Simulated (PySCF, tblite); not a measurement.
# C2H7BrGeP radical: geometry, infrared bands and EPR parameters

Aim: predict the infrared bands and EPR parameters of C2H7BrGeP radical (`C[C@@H](Br)[GeH][PH2]`).

Programs: tblite 0.8.0 and PySCF 2.14.0, with density-fitted response routines of our own. Each step states its level of theory. These are calculated values for one molecule in the gas phase, unless marked as measured. Atoms count from 0, in the outputs and in this text.

**1. The starting structure**

12 atoms, charge 0, multiplicity 2; geometry from: force field or distance geometry start.

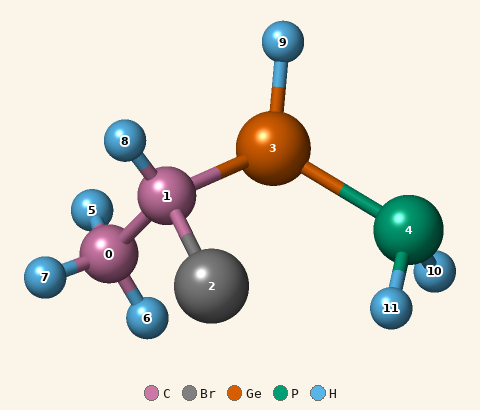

The starting geometry (carbon pink, bromine grey, germanium orange, phosphorus teal, hydrogen blue), atoms numbered.

**2. Geometry optimisation with GFN2-xTB**

Job settings and geometry (Å):

```
{"job": {"kind": "relax", "xc": "GFN2-xTB", "basis": "xTB"}, "charge": 0, "multiplicity": 2}
C     -1.545300    -0.687500    -0.370800
C     -0.893200     0.455600     0.391400
Br    -0.294700    -0.334800     2.083300
Ge     0.649000     0.978600    -0.639600
P      2.610100     0.164700     0.147700
H     -1.745400    -0.364400    -1.407700
H     -0.901500    -1.591800    -0.387300
H     -2.471200    -0.947900     0.189400
H     -1.591600     1.279800     0.607300
H      0.667500     2.434300    -1.064000
H      3.151500    -0.713600    -0.884800
H      2.366100    -0.673600     1.309100
```

The run is started by

```
$ OMP_NUM_THREADS=1 python probes_run.py task.json out
```

One launch serves the whole session: the jobs run in the order shown.

Standard output:

```text
step      E/eV     max force
  0    -443.58689    2.916
  1    -443.85389    2.310
  2    -444.39275    1.312
  3    -444.46976    0.820
  4    -444.52813    0.497
  5    -444.55037    0.441
  6    -444.57792    0.411
  7    -444.59645    0.485
  8    -444.61429    0.382
  9    -444.62694    0.276
 10    -444.64099    0.307
 11    -444.65614    0.430
 12    -444.67072    0.505
 13    -444.68265    0.415
 14    -444.69188    0.263
 15    -444.69894    0.253
 16    -444.70542    0.232
 17    -444.71166    0.224
 18    -444.71738    0.194
 19    -444.72224    0.176
 20    -444.72604    0.168
 21    -444.72964    0.203
 22    -444.73383    0.234
 23    -444.73772    0.203
 24    -444.74073    0.148
 25    -444.74309    0.132
 26    -444.74527    0.141
 27    -444.74772    0.151
 28    -444.75021    0.128
 29    -444.75231    0.119
 30    -444.75424    0.117
 31    -444.75645    0.177
 32    -444.75883    0.171
 33    -444.76079    0.110
 34    -444.76202    0.074
 35    -444.76292    0.104
 36    -444.76418    0.161
 37    -444.76635    0.195
 38    -444.76937    0.169
 39    -444.77245    0.149
 40    -444.77510    0.125
 41    -444.77729    0.135
 42    -444.77978    0.150
 43    -444.78307    0.134
 44    -444.78639    0.158
 45    -444.78732    0.379
 46    -444.79226    0.187
 47    -444.79677    0.192
 48    -444.80861    0.158
 49    -444.81223    0.363
 50    -444.81619    0.225
 51    -444.81904    0.148
 52    -444.82496    0.155
 53    -444.82820    0.167
 54    -444.83364    0.236
 55    -444.83785    0.178
 56    -444.84201    0.306
 57    -444.84555    0.105
 58    -444.84770    0.118
 59    -444.84924    0.135
 60    -444.85049    0.134
 61    -444.85398    0.135
 62    -444.85685    0.101
 63    -444.85933    0.111
 64    -444.86033    0.089
 65    -444.86166    0.091
 66    -444.86267    0.092
 67    -444.86471    0.066
 68    -444.86557    0.076
 69    -444.86695    0.079
 70    -444.86782    0.068
 71    -444.86885    0.097
 72    -444.86958    0.084
 73    -444.87073    0.127
 74    -444.87178    0.117
 75    -444.87513    0.114
 76    -444.87855    0.133
 77    -444.88415    0.164
 78    -444.88845    0.177
 79    -444.87066    0.768
 80    -444.89327    0.123
 81    -444.89487    0.100
 82    -444.89690    0.179
 83    -444.89811    0.151
 84    -444.90033    0.093
 85    -444.90144    0.096
 86    -444.90301    0.069
 87    -444.90357    0.115
 88    -444.90418    0.065
 89    -444.90461    0.041
 90    -444.90493    0.032
 91    -444.90505    0.026
 92    -444.90520    0.023
 93    -444.90529    0.024
 94    -444.90534    0.016
 95    -444.90537    0.016
 96    -444.90540    0.016
 97    -444.90546    0.016
 98    -444.90553    0.018
 99    -444.90560    0.019
100    -444.90564    0.013
101    -444.90566    0.009
```

Hardware: 1 thread of Arm Neoverse V1, shared host.

Along the way: (not every step is listed)

```
step  energy from step 0 (eV)  largest force (eV/Å)
   0                   0.0000                2.9161
   1                  -0.2670                2.3103
   2                  -0.8059                1.3116
   3                  -0.8829                0.8198
   4                  -0.9412                0.4971
   5                  -0.9635                0.4406
   6                  -0.9910                0.4109
   7                  -1.0096                0.4851
   8                  -1.0274                0.3820
  16                  -1.1185                0.2317
  24                  -1.1538                0.1484
  32                  -1.1719                0.1711
  40                  -1.1882                0.1254
  48                  -1.2217                0.1581
  56                  -1.2551                0.3062
  64                  -1.2734                0.0892
  72                  -1.2827                0.0836
  80                  -1.3064                0.1232
  88                  -1.3173                0.0653
  96                  -1.3185                0.0158
  97                  -1.3186                0.0156
  98                  -1.3186                0.0184
  99                  -1.3187                0.0191
 100                  -1.3188                0.0130
 101                  -1.3188                0.0086
```

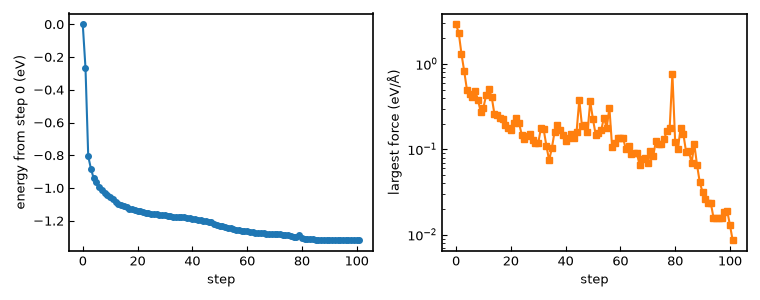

Energy and force, step by step.

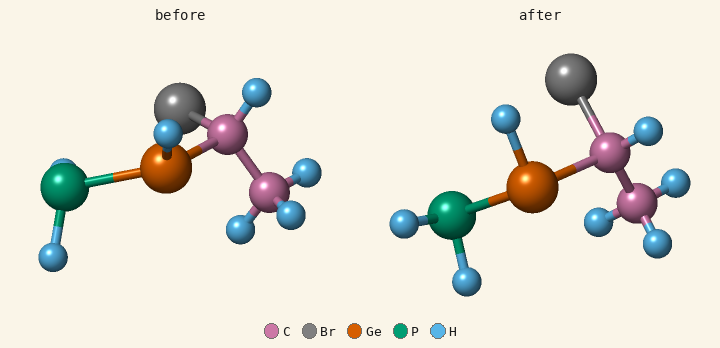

The geometry before (left) and after (right).

Distances of close pairs at the start and the end, largest changes first:

```
  bond  before (Å)  after (Å)  change (Å)
C1–Ge3       1.927      2.074      +0.147
Ge3–P4       2.265      2.343      +0.078
P4–H10       1.460      1.389      -0.071
Ge3–H9       1.516      1.585      +0.068
P4–H11       1.453      1.391      -0.062
 C0–H7       1.113      1.091      -0.022
 C0–H6       1.110      1.091      -0.019
 C0–H5       1.104      1.091      -0.013
```

The next job starts from the end point, and lists it.

**3. Infrared spectrum with GFN2-xTB**

Job settings and geometry (Å):

```
{"job": {"kind": "ir", "xc": "GFN2-xTB", "basis": "xTB"}, "charge": 0, "multiplicity": 2}
C     -1.503489    -0.822608    -0.108260
C     -1.035916     0.592636     0.120298
Br    -0.711817     0.928535     2.016664
Ge     0.807681     0.989533    -0.742866
P      2.288187    -0.492123     0.306864
H     -1.654428    -0.981485    -1.177066
H     -0.757676    -1.535285     0.247303
H     -2.443433    -1.025354     0.406910
H     -1.791270     1.317294    -0.179960
H      1.132670     2.340173     0.019375
H      3.409015     0.130588    -0.227336
H      2.261673    -1.442590    -0.707954
```

Standard output:

```text
mode    cm-1     km/mol
  1      42.7      0.25
  2      75.7      0.34
  3     113.9      6.53
  4     131.6      5.51
  5     210.8      5.66
  6     233.5      0.29
  7     299.0      2.84
  8     315.2      4.13
  9     428.0      8.80
 10     467.2     24.02
 11     547.3      3.76
 12     606.5     30.03
 13     637.8     41.05
 14     702.3     95.14
 15     957.5     14.67
 16    1028.0      5.76
 17    1090.9      2.05
 18    1108.1     51.63
 19    1122.3     23.15
 20    1240.5     27.38
 21    1408.5     19.29
 22    1475.8      4.82
 23    1488.5      3.11
 24    1545.0    611.92
 25    2254.7     63.41
 26    2320.6    113.01
 27    2962.1     13.52
 28    2988.7     24.65
 29    2991.3     31.38
 30    2998.2      6.34
```

Hardware: 1 thread of Arm Neoverse V1, shared host.

The strongest bands and the atoms that carry them (share of the mass-weighted mode):

```
cm⁻¹  km/mol                      atoms
 606    30.0          H10 73 %, H9 16 %
 638    41.0          H9 69 %, H10 16 %
 702    95.1          H11 62 %, H9 30 %
1108    51.6  H8 53 %, C1 15 %, H7 14 %
1545   611.9                    H9 98 %
2255    63.4         H11 62 %, H10 35 %
2321   113.0         H10 62 %, H11 35 %
2991    31.4           H5 54 %, H6 35 %
```

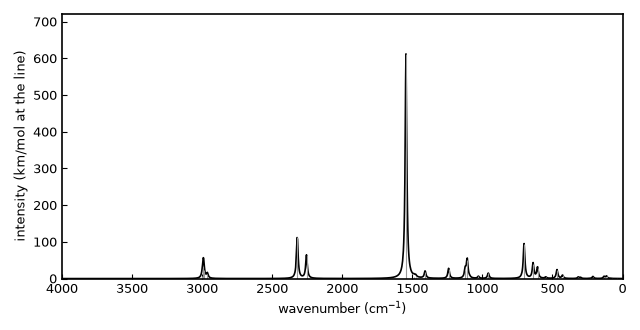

The infrared spectrum from these modes, unscaled. Lines are broadened to a width of 14 cm⁻¹ (Lorentzian).

**4. g tensor and hyperfine couplings: B3LYP/def2-TZVP-core+pcH-1**

Settings changed since step 3:

```diff
@@ -1,2 +1,2 @@
-{"job": {"kind": "ir", "xc": "GFN2-xTB", "basis": "xTB"}, "charge": 0, "multiplicity": 2}
+{"job": {"kind": "epr", "basis": "pcH-1"}, "charge": 0, "multiplicity": 2}
 C     -1.503489    -0.822608    -0.108260
```

Method: UKS B3LYP, def2-TZVP-core on Br Ge, pcH-1 on C H P, non-relativistic, mean-field spin-orbit, GIAO.

Standard output:

```text
UKS, coarse grid
  cycle   1  E = -5072.92405668  |g| = 2.04e+00
  cycle   2  E = -5072.88479499  |g| = 9.97e-01
  cycle   3  E = -5072.95868972  |g| = 5.87e-01
  cycle   4  E = -5073.02863260  |g| = 9.30e-02
  cycle   5  E = -5073.03129768  |g| = 2.49e-02
  cycle   6  E = -5073.03155320  |g| = 1.13e-02
  cycle   7  E = -5073.03161018  |g| = 2.50e-03
  cycle   8  E = -5073.03161142  |g| = 8.27e-04
UKS, final grid
  cycle   1  E = -5073.03164078  |g| = 1.04e-03
  cycle   2  E = -5073.03163985  |g| = 1.72e-03
  cycle   3  E = -5073.03164141  |g| = 1.66e-04
  cycle   4  E = -5073.03164142  |g| = 5.97e-05
  cycle   5  E = -5073.03164142  |g| = 2.54e-05
E = -5073.03164142 Eh   <S^2> = 0.7530 (exact 0.7500)
g shifts (ppm)      1          2          3
  rmc          -178       -178       -178
  gc             21         11          7
  oz_so       -4468       4161      31054
  total       -4625       3994      30883
hyperfine (MHz)  atom isotope    a_iso     a_fc   dipolar eigenvalues
    0   13C      -2.88      -2.89     -0.74     -0.26      1.00
    1   13C      63.99      63.14     -8.50     -7.70     16.21
    2  79Br      62.64      58.79    -79.79    -69.56    149.34
    3  73Ge    -177.37    -180.00    -55.60     27.28     28.32
    4   31P     -25.29     -25.79    -74.51    -65.07    139.59
    5    1H      -0.61      -0.63     -2.07     -1.14      3.22
    6    1H       1.76       1.72     -1.49     -1.10      2.58
    7    1H       3.31       3.30     -1.27     -0.58      1.85
    8    1H      -5.48      -5.58     -4.42     -1.83      6.26
    9    1H      95.62      95.55     -5.14     -0.63      5.77
   10    1H      -0.34      -0.39     -4.26      0.54      3.72
   11    1H      18.93      18.90     -4.27     -0.26      4.54
```

It took 6.8 min on 1 thread of Arm Neoverse V1, shared host; peak memory 1.3 GiB.

Principal g values 1.99769, 2.00631, 2.03320; g(iso) = 2.01240, against 2.00232 for a free electron.

Hyperfine couplings; where a row names several nuclei, a(iso) is their mean (it holds for fast rotation or exchange) and the dipolar term the largest among them:

```
    nuclei  isotope  a(iso) (MHz)  a(iso) (G, at g = 2.0023)  largest dipolar term (MHz)
       Ge3     73Ge        -177.4                      -63.3                       -55.6
        H9       1H          95.6                       34.1                         5.8
        C1      13C          64.0                       22.8                        16.2
       Br2     79Br          62.6                       22.4                       149.3
        P4      31P         -25.3                       -9.0                       139.6
  H10, H11       1H           9.3                        3.3                         4.5
        H8       1H          -5.5                       -2.0                         6.3
        C0      13C          -2.9                       -1.0                         1.0
H5, H6, H7       1H           1.5                        0.5                         3.2
```

Mulliken spin populations:

```
atom  value (e)
  C0       0.00
  C1       0.07
 Br2       0.07
 Ge3       0.64
  P4       0.17
  H5       0.00
  H6       0.00
  H7       0.00
  H8       0.00
  H9       0.04
 H10       0.00
 H11       0.00
```

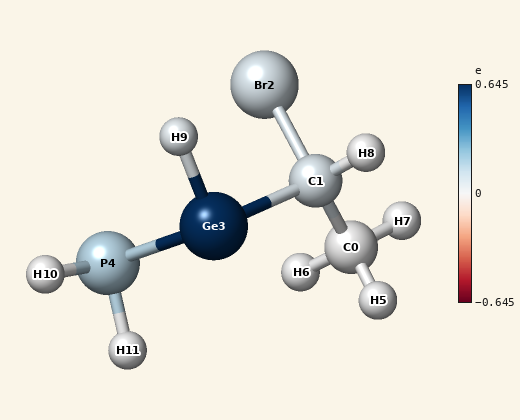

Mulliken spin populations, as colours on the atoms.

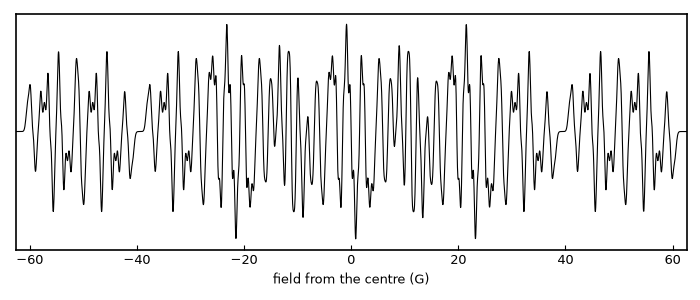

First-order isotropic spectrum (first derivative, main isotopes with spin only, couplings over 0.8 MHz, Gaussian width 0.3 G; couplings of the frozen geometry, rotation of groups not averaged beyond the rows shown).

The fields below are evaluated on a grid from the run's orbitals.

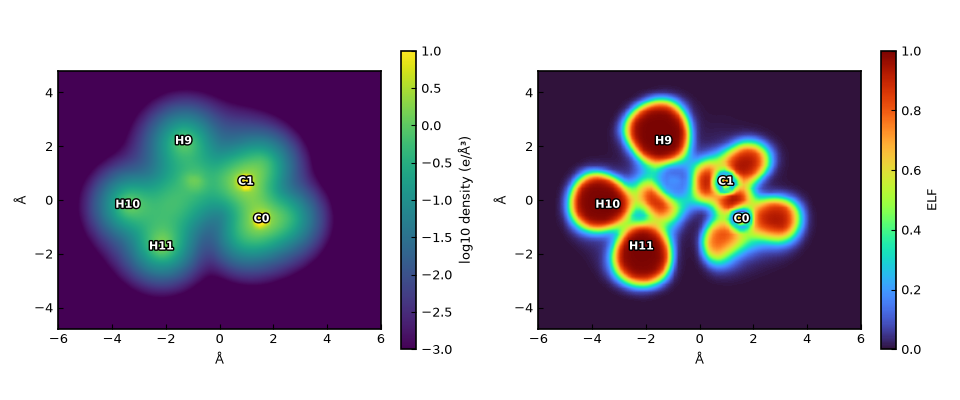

Density (left) and ELF (right) in a plane through or near 5 of the atoms.

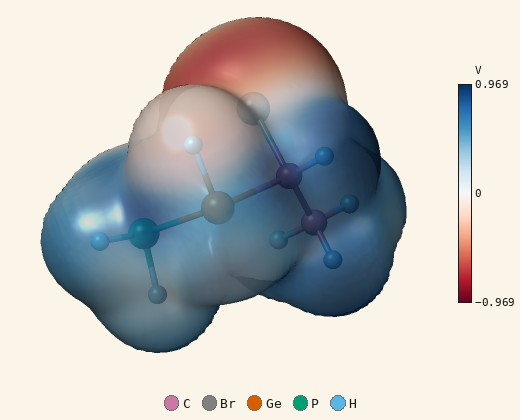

Electrostatic potential on the surface of density 0.002 e/bohr³; red is low, blue high. It runs from -0.77 V near P4 to 0.97 V near H8.

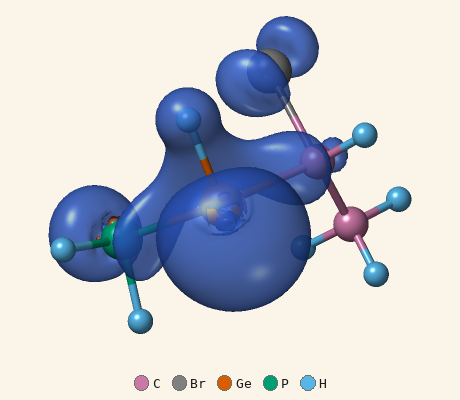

Spin density at ±0.02 e/Å³ (alpha excess blue, beta excess red).

**5. What came out**

```
                                                                  quantity                    value
                                 strongest single infrared mode (GFN2-xTB)    1545 cm⁻¹, 612 km/mol
                                              zero-point energy (GFN2-xTB)            48.3 kcal/mol
                                                            g(iso) (B3LYP)                  2.01240
                                                                      ⟨S²⟩       0.753 (exact 0.75)
                                        largest a(iso) (averaged by class)  73Ge on Ge3, -177.4 MHz
potential on the surface of density 0.002 e/bohr³, 1st and 99th percentile       -0.77 V and 0.97 V
```

What this shows: The optimisation took 101 steps and gained 1.319 eV; among the close pairs (by a distance rule), C1–Ge3 changed most, from 1.927 to 2.074 Å. All 30 modes are real, so the xTB geometry is a minimum. The strongest single mode, at 1545 cm⁻¹, moves mainly H9. GFN2-xTB is a fitted tight-binding method: band positions and strengths are rough. Its intensities can rank the bands wrongly. Ge3 carries the largest spin population, 0.64 e. The isotropic g lies 10.1 ppt above the free-electron value. The hyperfine terms hold no scalar relativity, which the heavier nuclei need. These values are for one conformer; the search (at its own cheap level) found 2 more, at 1.43, 1.45 kcal/mol, and measured spectra average over such forms.
